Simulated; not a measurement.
# (SrO)1(KF)3 [001] superlattice, started as rocksalt type: phonon inputs changed

Which inputs matter for the phonons of (SrO)1(KF)3 [001] superlattice, started as rocksalt type, and which break the run?

Program: an electronic-structure code. Level of theory: DFT PBE, scalar-relativistic, plane waves, PAW. Results are calculated unless marked as measured.

The structure was built from a prototype and need not be the compound's stable phase.

## (1) The structure

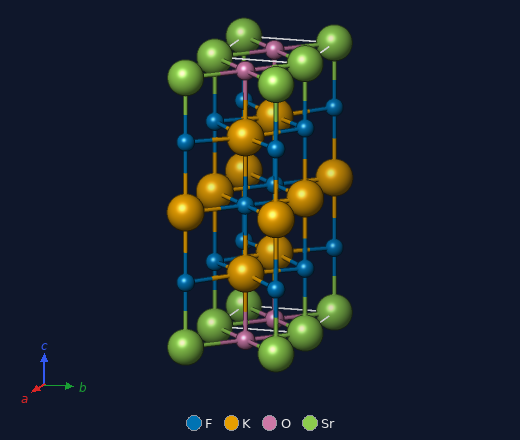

Start, viewed slightly off an axis; fluorine blue, potassium orange, oxygen pink, strontium green. 2×1×1 cells are drawn. Some periodic images of atoms are drawn too.

## (2) Modes at Γ

The cell comes from relaxations at this level that are not shown. The zone centre is the only wavevector solved here; it holds the modes that light can see, as far as symmetry allows. The response to a homogeneous field gives the Born charges and the dielectric tensor, and its change with displacement the Raman tensors.

input.yaml

```yaml
crystal:
  lattice:
    - [2.6401977037, 2.6401977037, 0.0]
    - [-2.6401977037, 2.6401977037, 0.0]
    - [0.0, 0.0, 10.8834815111]
  atoms:
    - { symbol: F, position: [0.0, 0.0, 0.2396754653] }
    - { symbol: F, position: [0.5, 0.5, 0.5] }
    - { symbol: F, position: [0.0, 0.0, 0.7603245347] }
    - { symbol: K, position: [0.5, 0.5, 0.2473101104] }
    - { symbol: K, position: [0.0, 0.0, 0.5] }
    - { symbol: K, position: [0.5, 0.5, 0.7526898896] }
    - { symbol: O, position: [0.5, 0.5, 0.0] }
    - { symbol: Sr, position: [0.0, 0.0, 0.0] }
kpoints:
  mp_grid: { grid: [8, 8, 2] }
hamiltonian:
  xc: pbe
scf:
  occupations: { method: fixed }
output:
  eigenvalues: true
phonons:
  method: dfpt
  dielectric: true
  rigid_motions: translations
  raman: true
```

On the command line:

```sh
$ dft run input.yaml --threads 8 --pin off --max-ram 14336MiB --backend cpu --events-out ev --progress --plain --runs-dir out
```

Numbers of over 12 decimals in the logs are rounded to 6 here.

The log of the run:

```text
Engine: dft, x86_64-unknown-linux-gnu
Pseudopotentials: kind: paw
Pseudopotential: F, paw, valence charge 7, recommended cutoff 420 eV (normal), F.paw
Pseudopotential: K, paw, valence charge 9, recommended cutoff 420 eV (normal), K.paw
Pseudopotential: O, paw, valence charge 6, recommended cutoff 420 eV (normal), O.paw
Pseudopotential: Sr, paw, valence charge 10, recommended cutoff 420 eV (normal), Sr.paw
Functional definition: PBE
  parameter kappa = 0.804
  parameter beta = 0.066725
  exchange = pbe_x(kappa = kappa, mu = beta*pi^2/3)
  correlation = pbe_c(beta = beta)
Crystal: 8 atoms, lattice volume = 151.730 Å³
Basis set: ecut = 420 eV, 2933 PW (Γ), exchange–correlation on 50×50×150 points (8 copies of the dense FFT grid, shifted against one another)
Bands: 40, of which v1, the nominal top of the filled ones, is band 32 counted from 1 (31 counted from 0)
Symmetry: 16 space group operations
k-points: 42 of 128 (irreducible under 2 space group operations, time reversal used)
Non-local potential: F, projectors of the file, l = 0: 2, l = 1: 2, l = 2: 1
Non-local potential: K, projectors of the file, l = 0: 3, l = 1: 2, l = 2: 2
Non-local potential: O, projectors of the file, l = 0: 2, l = 1: 2, l = 2: 1
Non-local potential: Sr, projectors of the file, l = 0: 3, l = 1: 2, l = 2: 2
PAW form: soft (Blöchl's): semilocal exchange-correlation on the pseudo side does not see the compensation charge
PAW one-centre angular grid: F, 110 points (default); XC on 64 Gauss nodes
PAW one-centre angular grid: K, 110 points (default); XC on 64 Gauss nodes
PAW one-centre angular grid: O, 110 points (default); XC on 64 Gauss nodes
PAW one-centre angular grid: Sr, 110 points (default); XC on 64 Gauss nodes
Initial density: superposition of atomic densities (neutral atoms: chi_scale 0, normalization atom), corrected by the library's trained network
Initial wavefunctions: pseudopotential atomic-orbital guess
Functional: x = pbe(κ = 0.804, μ = 0.219515), c = pbe(β = 0.066725)
SCF iter   1: F=—  HF=-11160.637804 eV  |F-HF|=—  |Δ(HF+E_count)|=         —  Δρ=9.23e-4  dr2=3.10e-3  ethr=1.77e-3  ⟨swp⟩=5.4  Hψ=6832  notcnv=0  defer=176
preconditioner: auto → Resta (q_TF=auto, 2.363 Å⁻¹)  ε∞=3.0  [insulator: Δε(μ)=2.907 eV  Ē_g=15.794 eV  n_scr=28 (ndim 8)  ℏωp=22.6 eV  f_vac=0.089  ε∞_Penn≈3.0]
SCF iter   2: F=—  HF=-11160.638158 eV  |F-HF|=—  |Δ(HF+E_count)|=   3.54e-4  Δρ=7.33e-4  dr2=1.33e-3  ethr=4.85e-6  ⟨swp⟩=3.0  Hψ=3723  notcnv=0  defer=252
SCF iter   3: F=—  HF=-11160.638056 eV  |F-HF|=—  |Δ(HF+E_count)|=   1.02e-4  Δρ=3.53e-4  dr2=5.64e-4  ethr=2.08e-6  ⟨swp⟩=2.6  Hψ=2619  notcnv=0  defer=252
SCF iter   4: F=—  HF=-11160.637935 eV  |F-HF|=—  |Δ(HF+E_count)|=   1.21e-4  Δρ=2.72e-4  dr2=7.44e-5  ethr=8.81e-7  ⟨swp⟩=2.8  Hψ=2726  notcnv=0  defer=252
SCF iter   5: F=—  HF=-11160.637922 eV  |F-HF|=—  |Δ(HF+E_count)|=   1.33e-5  Δρ=8.10e-5  dr2=8.89e-6  ethr=1.16e-7  ⟨swp⟩=2.0  Hψ=2668  notcnv=0  defer=238
SCF iter   6: F=—  HF=-11160.637924 eV  |F-HF|=—  |Δ(HF+E_count)|=   2.24e-6  Δρ=2.78e-5  dr2=1.27e-6  ethr=1.39e-8  ⟨swp⟩=2.0  Hψ=2920  notcnv=0  defer=190
SCF iter   7: F=—  HF=-11160.637924 eV  |F-HF|=—  |Δ(HF+E_count)|=   5.06e-7  Δρ=1.08e-5  dr2=1.97e-7  ethr=1.98e-9  ⟨swp⟩=2.0  Hψ=2187  notcnv=0  defer=145
SCF iter   8: F=—  HF=-11160.637924 eV  |F-HF|=—  |Δ(HF+E_count)|=   2.89e-8  Δρ=7.92e-6  dr2=6.34e-8  ethr=3.08e-10  ⟨swp⟩=2.0  Hψ=2752  notcnv=0  defer=145
SCF iter   9: F=—  HF=-11160.637924 eV  |F-HF|=—  |Δ(HF+E_count)|=   1.02e-8  Δρ=8.97e-7  dr2=1.71e-9  ethr=9.91e-11  ⟨swp⟩=2.0  Hψ=2656  notcnv=0  defer=145
SCF iter  10: F=-11160.637924 eV  HF=-11160.637924 eV  |F-HF|=7.28e-12  |Δ(HF+E_count)|=  8.77e-10  Δρ=1.46e-7  dr2=5.97e-11  ethr=1.00e-12  ⟨swp⟩=15.6  Hψ=13978  notcnv=0
SCF 1 converged in 10 iterations: F = -11160.637924 eV  dr2 = 5.97e-11
  greatest PAW one-centre occupation: 0.988 electrons in one spin orbital (limit 2), on the K atom at site 5 (counted from 0), in its partial waves of l = 0
DFPT response loops at Γ: preconditioner auto → Resta (q_TF=auto, 2.363 Å⁻¹)  ε∞=4.6 (no band partly filled); β = 1.00, the filter's whole step (`scf.mixing.beta` (0.50) is not read by the response loops at its default; to damp them type it under 1.00, their step now; it binds the ground state too); Broyden in place of MSR1
── the response to a field inside a basis, on 8×8×2 k-points: an SCF that follows is theirs, and a resumed run solves both again ──
Bands: 33, of which v1, the nominal top of the filled ones, is band 32 counted from 1 (31 counted from 0)
k-points: 10 of 128
Initial density: handed on by an earlier stage of this run
Initial wavefunctions: pseudopotential atomic-orbital guess (no wavefunctions were taken with the density)
Eigensolver: Dense (10 Hₖ)
SCF iter   1: F=—  HF=-11160.503306 eV  |F-HF|=—  |Δ(HF+E_count)|=         —  Δρ=5.19e-4  dr2=1.06e-4  ethr=1.00e-1
preconditioner: auto → Resta (q_TF=auto, 2.363 Å⁻¹)  ε∞=3.4  [insulator: Δε(μ)=3.147 eV  Ē_g=14.495 eV  n_scr=28 (ndim 8)  ℏωp=22.6 eV  f_vac=0.091  ε∞_Penn≈3.4]
SCF iter   2: F=—  HF=-11160.503353 eV  |F-HF|=—  |Δ(HF+E_count)|=   4.68e-5  Δρ=2.22e-4  dr2=3.24e-5  ethr=1.66e-7
SCF iter   3: F=—  HF=-11160.503370 eV  |F-HF|=—  |Δ(HF+E_count)|=   1.74e-5  Δρ=1.21e-4  dr2=6.95e-6  ethr=5.07e-8
SCF iter   4: F=—  HF=-11160.503377 eV  |F-HF|=—  |Δ(HF+E_count)|=   6.47e-6  Δρ=3.95e-5  dr2=1.99e-6  ethr=1.09e-8
SCF iter   5: F=—  HF=-11160.503376 eV  |F-HF|=—  |Δ(HF+E_count)|=   4.04e-7  Δρ=7.32e-6  dr2=4.09e-8  ethr=3.12e-9
SCF iter   6: F=—  HF=-11160.503376 eV  |F-HF|=—  |Δ(HF+E_count)|=   6.78e-8  Δρ=1.12e-6  dr2=1.70e-9  ethr=6.38e-11
SCF iter   7: F=—  HF=-11160.503376 eV  |F-HF|=—  |Δ(HF+E_count)|=   3.97e-9  Δρ=4.66e-7  dr2=2.30e-10  ethr=2.66e-12
SCF iter   8: F=-11160.503376 eV  HF=-11160.503376 eV  |F-HF|=3.27e-11  |Δ(HF+E_count)|=  1.42e-10  Δρ=3.21e-7  dr2=9.74e-11  ethr=1.00e-12
SCF 1 converged in 8 iterations: F = -11160.503376 eV  dr2 = 9.74e-11
DFPT response loops at Γ: preconditioner auto → Resta (q_TF=auto, 2.363 Å⁻¹)  ε∞=4.4 (no band partly filled); β = 1.00, the filter's whole step (`scf.mixing.beta` (0.50) is not read by the response loops at its default; to damp them type it under 1.00, their step now; it binds the ground state too); Broyden in place of MSR1
DFPT response loops at Γ: mixed as the last ones told, above
SCF converged after 10 iterations
Free energy (F): -11160.637924 eV
Harris-Foulkes:  -11160.637924 eV  (|F-HF|=7.28e-12)
Internal energy: -11160.637924 eV  (E = F + TS)
E sigma→0 (E₀):  -11160.637924 eV
Fermi energy:    5.432119 eV
--- Per-component energies (eV) ---
[...]
2.489337    -0.000000    -0.000000
       -0.000000     2.489337     0.000000
       -0.000000     0.000000     2.280609
  ε⁰ (static dielectric tensor: ions relaxed, cell fixed):
       15.585239     0.000000     0.000000
        0.000000    15.585239    -0.000000
        0.000000    -0.000000    10.120856
  ε⁰ − ε∞ (ionic part):
       13.095902     0.000000     0.000000
        0.000000    13.095902    -0.000000
        0.000000    -0.000000     7.840247
  softest optical mode at Γ: 61.72 cm⁻¹; the repairs (sum rule, projections) moved no ω² at Γ by more than (2.99 cm⁻¹)²
  Born effective charges Z* (e; rows j = field, columns β = displacement):
    site 0:
        -1.13312   -0.00000   -0.00000
        -0.00000   -1.13312    0.00000
        -0.00000   -0.00000   -1.26729
    site 1:
        -1.16050    0.00000   -0.00000
         0.00000   -1.16050   -0.00000
         0.00000   -0.00000   -1.28920
    site 2:
        -1.13312   -0.00000    0.00000
         0.00000   -1.13312    0.00000
         0.00000   -0.00000   -1.26729
    site 3:
         1.12302   -0.00000   -0.00000
        -0.00000    1.12302    0.00000
        -0.00000    0.00000    1.15993
    site 4:
         1.16370   -0.00000   -0.00000
        -0.00000    1.16370    0.00000
        -0.00000    0.00000    1.26489
    site 5:
         1.12302   -0.00000   -0.00000
        -0.00000    1.12302    0.00000
        -0.00000    0.00000    1.15993
    site 6:
        -2.52521    0.00000    0.00000
         0.00000   -2.52521   -0.00000
         0.00000   -0.00000   -1.44588
    site 7:
         2.54222   -0.00000   -0.00000
        -0.00000    2.54222    0.00000
         0.00000    0.00000    1.68492
  Z* charge neutrality: 1.265e-2 e pre-enforcement
  solved inside a basis spanned on kpoints, on 8×8×2 k-points: ε∞ is read to err by 1.3e-2, Z* by 1.4e-2 e (field_mesh: kpoints solves on kpoints); Z* is corrected for what the basis lacks
  Raman tensors (in the event stream and the table raman_tensors.tsv): an entry may err by 1.4e0 Å², one of the second-order susceptibility by 6.7e-19 pm/V (basis, points and sum rule); their sum over the sites missed zero by 2.221e-16 Å² ahead of its enforcement
  optical modes at Γ without the LO–TO term, one row a degenerate level:
      ω (cm⁻¹)  modes    IR ((D/Å)²/amu)  static Raman (Å⁴/amu)  depolarisation
         61.72      2             0.1586                 0.0000               —
         77.80      2             0.0000                 0.0798           0.750
         97.26      2             2.4201                 0.0000               —
        107.96      1             1.5338                 0.0000               —
        128.91      2            21.4757                 0.0000               —
        139.40      1             0.0000                 2.0309           0.011
        140.09      1             6.7587                 0.0000               —
        174.27      1             1.8092                 0.0000               —
        202.00      2             6.1488                 0.0000               —
        204.97      1             0.1944                 0.0000               —
        214.80      2             0.0000                 0.0733           0.750
        215.01      2             5.6734                 0.0000               —
        257.61      1             0.0000                 2.4642           0.330
        330.23      1             1.9168                 0.0000               —
  optical modes at Γ + LO–TO along q̂ = [1.0000, 0.0000, 0.0000]:
      ω (cm⁻¹)  modes    IR ((D/Å)²/amu)  static Raman (Å⁴/amu)  depolarisation
         61.72      1             0.0793                 0.0000               —
         62.18      1             0.0013                 0.0000               —
         77.80      2             0.0000                 0.0798           0.750
         97.26      1             1.2101                 0.0000               —
        100.35      1             0.0089                 0.0000               —
        107.96      1             1.5338                 0.0000               —
        128.91      1            10.7378                 0.0000               —
        139.40      1             0.0000                 2.0309           0.011
        140.09      1             6.7587                 0.0000               —
        174.27      1             1.8092                 0.0000               —
        179.67      1             0.3042                 0.0000               —
        202.00      1             3.0744                 0.0000               —
        204.97      1             0.1944                 0.0000               —
        209.60      1             0.0361                 0.0000               —
        214.80      2             0.0000                 0.0733           0.750
        215.01      1             2.8367                 0.0000               —
        257.61      1             0.0000                 2.4642           0.330
        330.23      1             1.9168                 0.0000               —
        357.86      1            17.5877                 0.0000               —
  optical modes at Γ + LO–TO along q̂ = [0.0000, 1.0000, 0.0000]:
      ω (cm⁻¹)  modes    IR ((D/Å)²/amu)  static Raman (Å⁴/amu)  depolarisation
         61.72      1             0.0793                 0.0000               —
         62.18      1             0.0013                 0.0000               —
         77.80      2             0.0000                 0.0798           0.750
         97.26      1             1.2101                 0.0000               —
        100.35      1             0.0089                 0.0000               —
        107.96      1             1.5338                 0.0000               —
        128.91      1            10.7378                 0.0000               —
        139.40      1             0.0000                 2.0309           0.011
        140.09      1             6.7587                 0.0000               —
        174.27      1             1.8092                 0.0000               —
        179.67      1             0.3042                 0.0000               —
        202.00      1             3.0744                 0.0000               —
        204.97      1             0.1944                 0.0000               —
        209.60      1             0.0361                 0.0000               —
        214.80      2             0.0000                 0.0733           0.750
        215.01      1             2.8367                 0.0000               —
        257.61      1             0.0000                 2.4642           0.330
        330.23      1             1.9168                 0.0000               —
        357.86      1            17.5877                 0.0000               —
  optical modes at Γ + LO–TO along q̂ = [0.0000, 0.0000, 1.0000]:
      ω (cm⁻¹)  modes    IR ((D/Å)²/amu)  static Raman (Å⁴/amu)  depolarisation
         61.72      2             0.1586                 0.0000               —
         77.80      2             0.0000                 0.0798           0.750
         97.26      2             2.4201                 0.0000               —
        113.33      1             0.0213                 0.0000               —
        128.91      2            21.4757                 0.0000               —
        139.40      1             0.0000                 2.0309           0.011
        166.88      1             0.0673                 0.0000               —
        202.00      2             6.1488                 0.0000               —
        203.54      1             0.0434                 0.0000               —
        214.80      2             0.0000                 0.0733           0.750
        215.01      2             5.6734                 0.0000               —
        257.61      1             0.0000                 2.4642           0.330
        265.14      1             4.5921                 0.0000               —
        368.19      1             7.4888                 0.0000               —
```

It took 2 min on 8 threads of Intel Xeon Platinum 8559C (Emerald Rapids), shared host; peak memory 2.4 GiB.

In the SCF lines HF is the Harris–Foulkes energy and dr2 the Hartree energy of the density residual, in eV; the loop may stop once dr2 is under the threshold and the program's other checks hold. Hψ counts applications of the Hamiltonian.

A gap read on the k-mesh alone can miss the band edges.

Numbers from this step:

```yaml
gap_on_the_k_mesh: 2.792 eV
volume_per_atom: 18.97 Å³
sum_rule_residual_before_enforcement: 5.29e-4 eV/Å²
miss_of_the_charge_sum_rule: 0.01265 e
estimated_error_of_the_dielectric_tensor: 0.01333
estimated_error_of_the_born_charges: 0.01370 e
point_group: 4/mmm
highest_optical_mode_at_the_zone_centre_no_lo_to_term: 330.2 cm⁻¹
lowest_optical_zone_centre_mode: 61.72 cm⁻¹
mean_high_frequency_dielectric_constant: 2.420
largest_born_charge_third_of_the_trace: 2.256 e
mean_static_dielectric_constant: 13.76
top_of_the_zone_centre_spectrum_with_the_field: 368.2 cm⁻¹
```

Without the LO-TO term. Patterns of degenerate modes are one choice out of their space. The modes at Γ (shares of kinetic energy by element, %):

```
mode  frequency (cm⁻¹)  symmetry  F %  K %  O %  Sr %
   1               0.0  acoustic   21   42    6    32
   2               0.0  acoustic   21   42    6    32
   3               0.0  acoustic   21   42    6    32
   4              61.7        Eu   24   48    2    27
   5              61.7        Eu   24   48    2    27
   6              77.8        Eg   29   71    0     0
   7              77.8        Eg   29   71    0     0
   8              97.3        Eu   17   42    1    40
   9              97.3        Eu   17   42    1    40
  10             108.0       A2u   14   70    4    12
  11             128.9        Eu    1    7   90     2
  12             128.9        Eu    1    7   90     2
  13             139.4       A1g   29   71    0     0
  14             140.1       A2u   68    1    0    31
  15             174.3       A2u    8   76    1    15
  16             202.0        Eu   67   33    0     0
  17             202.0        Eu   67   33    0     0
  18             205.0       A2u   84    8    7     1
  19             214.8        Eg   71   29    0     0
  20             214.8        Eg   71   29    0     0
  21             215.0        Eu   71   28    1     0
  22             215.0        Eu   71   28    1     0
  23             257.6       A1g   71   29    0     0
  24             330.2       A2u    6    2   82     9
```

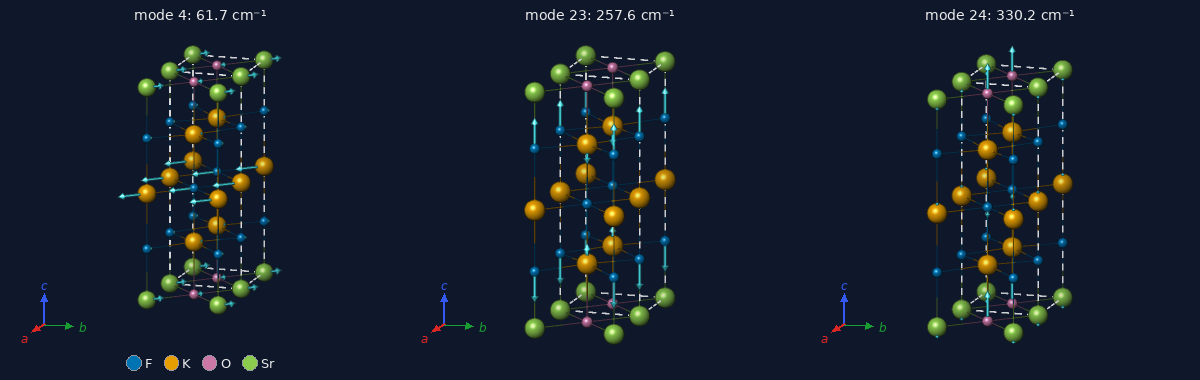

Displacement patterns of modes 4, 23 and 24 at Γ; arrows are exaggerated. 2×1×1 cells are drawn. Some periodic images of atoms are drawn too.

Before it was imposed, the acoustic sum rule was missed by 5.3e-4 eV/Å² and the charge sum rule by 0.013 e. Small misses are needed for a sound result but don't prove that mesh and cutoff are converged. The lowest optical mode is real, 61.7 cm⁻¹.

[end of part 1 of 2]

[Logs are printed without paths, hosts, clocks, repeated set-up lines and the standing remarks that a program may print on its own settings, such as how far it seeks lower states.]

[Hosts, paths, dates, database ids (printed as entryN), source tags and the programs' standing remarks are cut or masked in the printed files.]
